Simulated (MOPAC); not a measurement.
## Run report: Sn2O2F4 (charge −1), single-point calculation

- system: Sn2O2F4 (cyclo-(F2SnO)2), charge −1, multiplicity 2
- method: PM6, unrestricted (MOPAC 23.2.5)

The geometry was optimised with PM6.

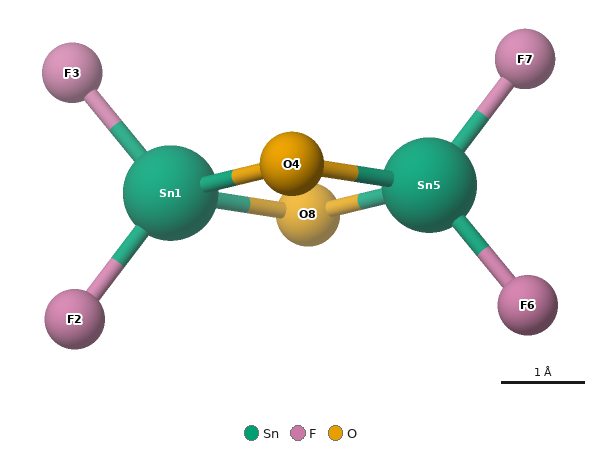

Fig. 1: The structure as given in the input (ball-and-stick view, seen at a tilt; atoms are numbered from 1 in the order of the input). Sticks mark near contacts.

Summary

```tsv
quantity	value
outcome	converged
total energy	−96.269255 hartree
dispersion energy	0.000000 hartree
heat of formation	−354.04 kcal/mol
basis functions	32
⟨S²⟩	0.760
hardware	1 thread of Arm Neoverse N1, 16 GiB of memory available, shared host
peak memory	0.12 GiB
```

Notes

MOPAC's energies along a path are heats of formation.

Input file (calc.mop)
```
PM6 1SCF CHARGE=-1 DISP AUX(PRECISION=9) THREADS=1


Sn -0.691135 1 -0.521497 1 1.329983 1
F -1.638780 1 -2.203801 1 1.617052 1
F -0.766240 1 0.406167 1 3.045957 1
O 1.027927 1 -0.545030 1 0.328530 1
Sn 0.670499 1 0.484488 1 -1.335811 1
F 0.749311 1 -0.443383 1 -3.051450 1
F 1.614183 1 2.169211 1 -1.622148 1
O -1.048699 1 0.507383 1 -0.334713 1
```

Launched with:
```bash
mopac calc.mop
```

What the program printed
```
MOPAC v23.2.5
PM6 CALCULATION RESULTS

 *  PM6        - The PM6 Hamiltonian to be used
 *
 *
 *
 *                 CHARGE ON SYSTEM = -1
 *
 *
 *
 *  1SCF       - DO 1 SCF AND THEN STOP
 *  THREADS=1  - MULTI-THREADING NOT USED
 *  AUX        - OUTPUT AUXILIARY INFORMATION
 *  DISP       - PRINT DISPERSION AND HYDROGEN BOND ENERGIES
PM6 1SCF CHARGE=-1 DISP AUX(PRECISION=9) THREADS=1

   ATOM   CHEMICAL          X               Y               Z
  NUMBER   SYMBOL      (ANGSTROMS)     (ANGSTROMS)     (ANGSTROMS)

     1      Sn         -0.69113500  *  -0.52149700  *   1.32998300  *
     2       F         -1.63878000  *  -2.20380100  *   1.61705200  *
     3       F         -0.76624000  *   0.40616700  *   3.04595700  *
     4       O          1.02792700  *  -0.54503000  *   0.32853000  *
     5      Sn          0.67049900  *   0.48448800  *  -1.33581100  *
     6       F          0.74931100  *  -0.44338300  *  -3.05145000  *
     7       F          1.61418300  *   2.16921100  *  -1.62214800  *
     8       O         -1.04869900  *   0.50738300  *  -0.33471300  *

          CARTESIAN COORDINATES

    NO.       ATOM           X           Y           Z

     1        Sn         -0.6911     -0.5215      1.3300
     2         F         -1.6388     -2.2038      1.6171
     3         F         -0.7662      0.4062      3.0460
     4         O          1.0279     -0.5450      0.3285
     5        Sn          0.6705      0.4845     -1.3358
     6         F          0.7493     -0.4434     -3.0514
     7         F          1.6142      2.1692     -1.6221
     8         O         -1.0487      0.5074     -0.3347

           Empirical Formula: O2 Sn2 F4  =     8 atoms

      MOLECULAR POINT GROUP   :   D2h

          UHF CALCULATION, NO. OF ALPHA ELECTRONS =   25
                           NO. OF BETA  ELECTRONS =   24

 -------------------------------------------------------------------------------
 PM6 1SCF CHARGE=-1 DISP AUX(PRECISION=9) THREADS=1

     1SCF WAS SPECIFIED, SO BFGS WAS NOT USED
     SCF FIELD WAS ACHIEVED

                              PM6 CALCULATION

          FINAL HEAT OF FORMATION =       -354.03634 KCAL/MOL =   -1481.28804 KJ/MOL

          TOTAL ENERGY            =     -60409.86957 KCAL/MOL = ELECTRONIC ENERGY + CORE-CORE REPULSION
          ENERGY OF ATOMS         =      60055.83324 KCAL/MOL
                              SUM =       -354.03634 KCAL/MOL
          DISPERSION ENERGY       =          0.00000 KCAL/MOL
                              SUM =       -354.03634 KCAL/MOL = FINAL HEAT OF FORMATION

          TOTAL ENERGY            =      -2619.61988 EV
          ELECTRONIC ENERGY       =      -6692.15329 EV
          CORE-CORE REPULSION     =       4072.53341 EV
          COSMO AREA              =        162.92 SQUARE ANGSTROMS
          COSMO VOLUME            =        161.13 CUBIC ANGSTROMS

          IONIZATION POTENTIAL    =          2.729337 EV
          ALPHA SOMO LUMO (EV)    =         -2.729  2.207
          BETA  SOMO LUMO (EV)    =         -6.474  2.842
          NO. OF ALPHA ELECTRONS  =         25
          NO. OF BETA  ELECTRONS  =         24
          MOLECULAR WEIGHT        =        345.3724         POINT GROUP:  D2h

          MOLECULAR DIMENSIONS (Angstroms)

            Atom       Atom       Distance
            F     7    F     2     6.34014
            F     6    F     3     5.40944
            O     4    O     8     2.42071

          SCF CALCULATIONS        =          1

          WALL-CLOCK TIME         =      0.016 SECONDS
          COMPUTATION TIME        =      0.016 SECONDS

   ATOM   CHEMICAL          X               Y               Z
  NUMBER   SYMBOL      (ANGSTROMS)     (ANGSTROMS)     (ANGSTROMS)

     1      Sn         -0.69113500  *  -0.52149700  *   1.32998300  *
     2       F         -1.63878000  *  -2.20380100  *   1.61705200  *
     3       F         -0.76624000  *   0.40616700  *   3.04595700  *
     4       O          1.02792700  *  -0.54503000  *   0.32853000  *
     5      Sn          0.67049900  *   0.48448800  *  -1.33581100  *
     6       F          0.74931100  *  -0.44338300  *  -3.05145000  *
     7       F          1.61418300  *   2.16921100  *  -1.62214800  *
     8       O         -1.04869900  *   0.50738300  *  -0.33471300  *

                             CARTESIAN COORDINATES

   1   Sn       -0.691135000    -0.521497000     1.329983000
   2    F       -1.638780000    -2.203801000     1.617052000
   3    F       -0.766240000     0.406167000     3.045957000
   4    O        1.027927000    -0.545030000     0.328530000
   5   Sn        0.670499000     0.484488000    -1.335811000
   6    F        0.749311000    -0.443383000    -3.051450000
   7    F        1.614183000     2.169211000    -1.622148000
   8    O       -1.048699000     0.507383000    -0.334713000

           Empirical Formula: O2 Sn2 F4  =     8 atoms

      MOLECULAR POINT GROUP   :   D2h

          ALPHA EIGENVALUES
 -33.67704 -33.67449 -33.66872 -33.65976 -22.46581 -19.85847 -13.16884 -11.97919
 -11.11580 -10.92409 -10.85458 -10.70471 -10.68769 -10.61546 -10.41990 -10.41892
 -10.11863  -9.90010  -9.86437  -9.81796  -9.51852  -7.59413  -7.16389  -7.12081
  -2.72934   2.20746   4.91691   6.14675   6.30411   6.85488   7.08948   7.77658

           BETA EIGENVALUES
 -33.50731 -33.50414 -33.49826 -33.48952 -21.91384 -19.40621 -12.88648 -11.83398
 -11.17603 -10.96655 -10.92300 -10.78616 -10.77446 -10.72851 -10.53832 -10.53751
 -10.12076  -9.83761  -9.81957  -9.68798  -9.52289  -7.38133  -6.98595  -6.47436
   2.84247   3.67397   5.25143   6.41705   6.65034   6.95010   7.80805   7.93424

              NET ATOMIC CHARGES AND DIPOLE CONTRIBUTIONS

  ATOM NO.   TYPE          CHARGE      No. of ELECS.   s-Pop       p-Pop
    1         Sn           1.790157        2.2098     1.12274     1.08711
    2          F          -0.627784        7.6278     1.97707     5.65072
    3          F          -0.627799        7.6278     1.97707     5.65073
    4          O          -1.034559        7.0346     1.86309     5.17147
    5         Sn           1.790148        2.2099     1.12273     1.08713
    6          F          -0.627785        7.6278     1.97707     5.65072
    7          F          -0.627804        7.6278     1.97707     5.65073
    8          O          -1.034573        7.0346     1.86305     5.17152
 DIPOLE           X         Y         Z       TOTAL
 POINT-CHG.     0.001    -0.003    -0.001     0.004
 HYBRID        -0.000     0.001     0.000     0.001
 SUM            0.001    -0.003    -0.001     0.003

          ATOMIC ORBITAL ELECTRON POPULATIONS

     Atom    s        px        py        pz
    1 Sn   1.12274   0.34051   0.34346   0.40313
    2  F   1.97707   1.91345   1.75488   1.98239
    3  F   1.97707   1.98593   1.91477   1.75003
    4  O   1.86309   1.72738   1.85403   1.59006
    5 Sn   1.12273   0.34038   0.34371   0.40304
    6  F   1.97707   1.98588   1.91472   1.75012
    7  F   1.97707   1.91411   1.75420   1.98242
    8  O   1.86305   1.72737   1.85418   1.58997

                    (SZ)    =    0.500000
                    (S**2)  =    0.759512

          ATOMIC ORBITAL SPIN POPULATIONS

    Atom   Total    s     px     py     pz
         Atomic
    1 Sn  0.2809  0.317 -0.010 -0.010 -0.016
    2  F  0.0655  0.002  0.015  0.049  0.000
    3  F  0.0655  0.002 -0.000  0.015  0.049
    4  O  0.0881  0.013  0.068  0.015 -0.008
    5 Sn  0.2809  0.317 -0.009 -0.010 -0.016
    6  F  0.0655  0.002 -0.000  0.015  0.049
    7  F  0.0655  0.002  0.015  0.049  0.000
    8  O  0.0881  0.013  0.068  0.015 -0.008

 *                    *
 * JOB ENDED NORMALLY *
 *                    *

 TOTAL JOB TIME:             0.02 SECONDS

 == MOPAC DONE ==
```
